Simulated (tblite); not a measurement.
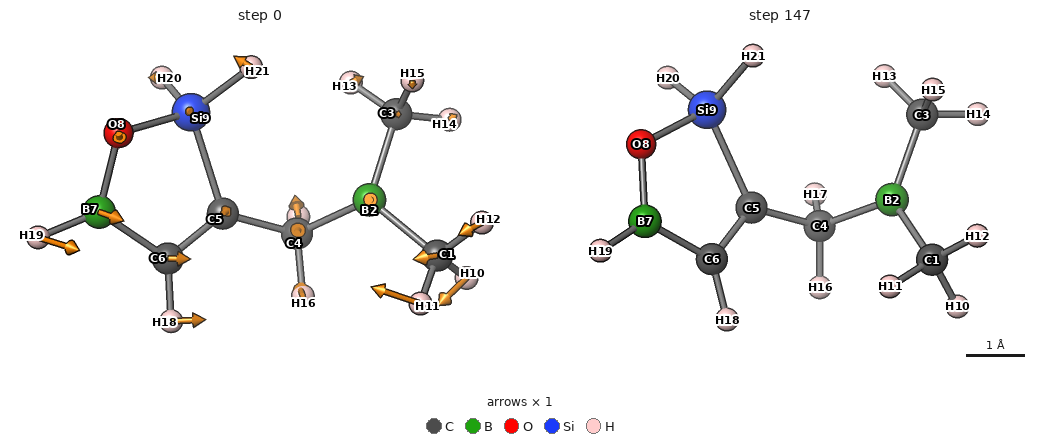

The structure of C5H12B2OSi before (left) and after (right) a relaxation, at one scale. The orange arrows give the displacements, at their true length.

The picture is a ball-and-stick view, seen face on.

Method: GFN2-xTB geometry optimisation, gas phase in tblite 0.8.0. 

**Describe what moved and what it gained.**

The atom that moves furthest after the best rigid fit is H19 (1.03 Å). Largest moves by element: H 1.03 Å, B 0.56 Å, C 0.49 Å, O 0.34 Å, Si 0.16 Å. Among the contacts that change: B7–O8 1.460 → 1.359 Å, O8–Si9 1.747 → 1.649 Å, C1–H12 1.138 → 1.087 Å, B2–C3 1.614 → 1.575 Å. Bond angles that change, for instance: B7–O8–Si9 101.6° → 114.9°, B2–C4–C5 112.9° → 105.0°, B2–C4–H16 105.4° → 112.9°. Among other motions, torsion angles change about B7–O8 by about 25°, O8–Si9 by about 25°, C4–C5 by about 20°. Over 147 geometry steps the energy falls by 101.3 kJ/mol. Cost: 1.3 s on 1 thread of Arm Neoverse V1 (shared host).
